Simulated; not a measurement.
# Structure of MoS₃

MoS₃ (space group Pm3̄m, No. 221), a = 4.632 Å. This is the relaxed structure, by PBEsol.

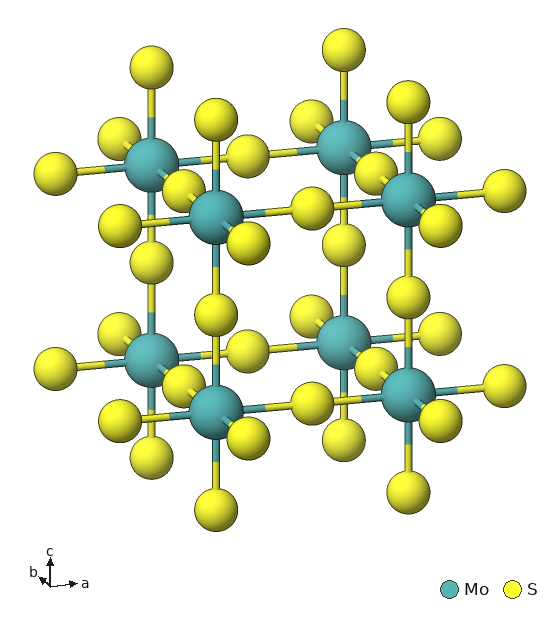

Atoms beyond the cell are drawn where they complete the neighbours of those inside.

**How many S atoms surround each Mo, and how are they arranged?** Six S, at the corners of a regular octahedron, 2.32 Å away.

**And seen from S: to which atoms is it bound?** To two Mo.

**Which formula do these two numbers give?** Each Mo has 6 bonds to S and each S has 2 to Mo, so there are 6/2 = 3 S for each Mo: MoS₃.

This arrangement was built for the calculation; it isn't taken from a measured crystal.

The run (cell relaxation, PBEsol, MoS3, 4 atoms, k-mesh 10×10×10, cutoff 420 eV) took 3.5 s on 8 threads of Arm Neoverse N1, shared host.
